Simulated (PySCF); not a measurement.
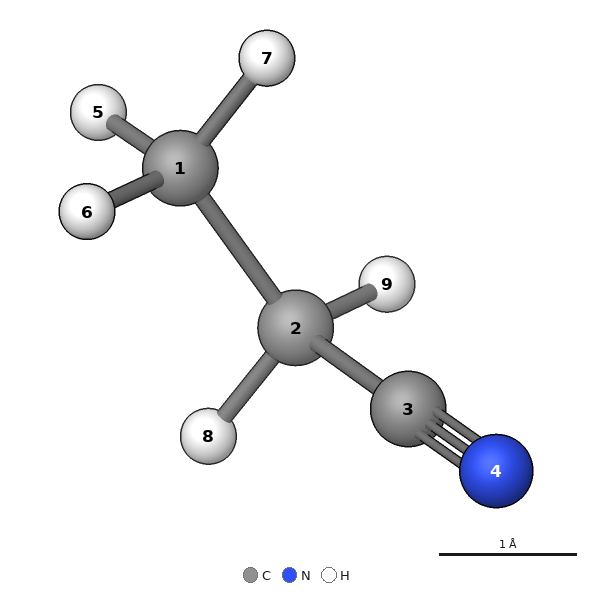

The computed structure is the end point of a PBE0-D3(BJ)/def2-SVP optimisation. No frequency run is at hand to confirm it as a minimum.

List the bonds and their lengths.

```csv
bond,length (Å),order
C1–C2,1.527,single
C1–H5,1.099,single
C1–H6,1.099,single
C1–H7,1.099,single
C2–C3,1.459,single
C2–H8,1.102,single
C2–H9,1.102,single
C3–N4,1.157,triple
```

The PBE0-D3(BJ)/def2-SVP geometry optimisation behind this (9 atoms in its input) took 7.4 s of wall time on one thread (processor not recorded).
